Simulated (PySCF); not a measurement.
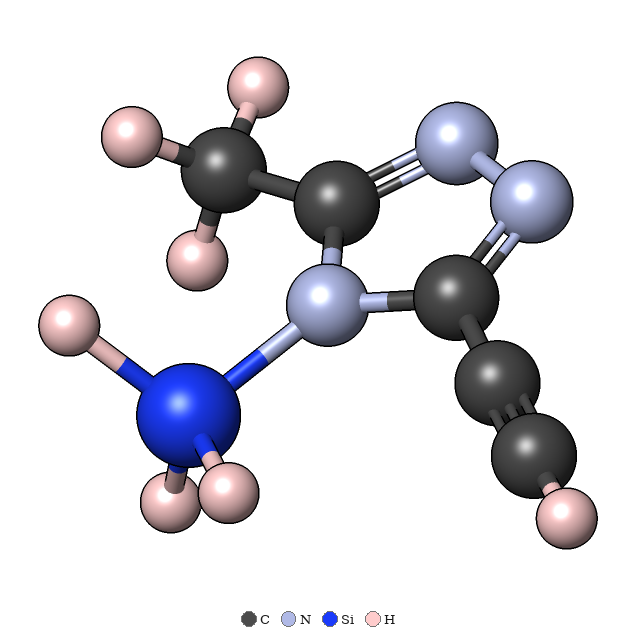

Source: calculation with PySCF.

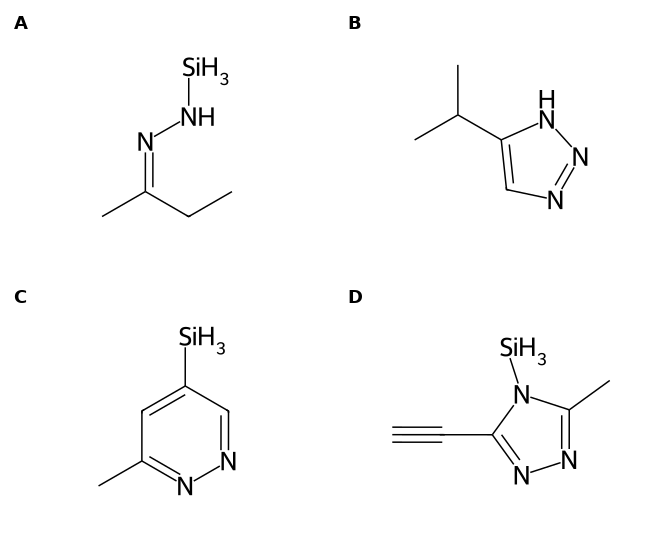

The first picture shows one of the molecules drawn in the second. Which?

D, `C#Cc1nnc(C)n1[SiH3]`.

Timing: 4 timed runs behind this (inputs of 16 to 19 atoms) took 1.9 to 2.5 min of wall time each, on one thread (processor not recorded).
